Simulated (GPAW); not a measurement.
# H₂ in line between two Cu chains: one junction, four ways to compute it

The conductance of H₂ in line between two Cu chains at zero bias, for electrons of each energy, on one geometry (GPAW), by PBE and DZP basis; PBE and SZP basis; PBE and SZ basis; LDA and DZP basis. SZ, SZP and DZP are atomic-orbital bases of growing size. The atoms stand where they were built, without relaxation. Both spins are treated alike.

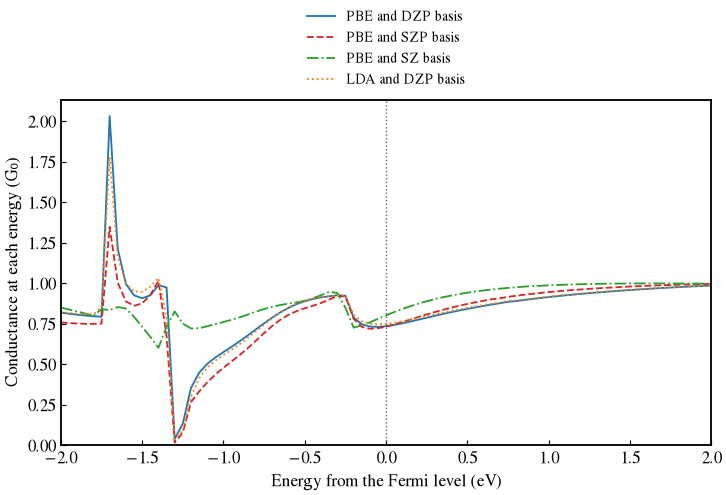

```
              run  conductance at the Fermi level (G₀ = 2e²/h)
PBE and DZP basis                                        0.735
PBE and SZP basis                                        0.733
 PBE and SZ basis                                        0.802
LDA and DZP basis                                        0.750
```

At the Fermi level the conductances lie within 10 % of each other. The largest difference from the first one anywhere in the window is 1.2 G₀. Peaks and dips narrower than the step between energies can be missed or misdrawn.

Measured cost of this study's runs, whether or not they are used above (GPAW, transmission, Cu5H, 12 atoms, k-mesh 1×1×3, transverse mesh 1×1), all on 1 thread of Arm Neoverse V2, shared host:

| level | basis | wall time |
| --- | --- | --- |
| PBE, LCAO | dzp | 26 s |
| PBE, LCAO | szp(dzp) | 27 s |
| PBE, LCAO | sz(dzp) | 23 s |
| LDA, LCAO | dzp | 22 s |
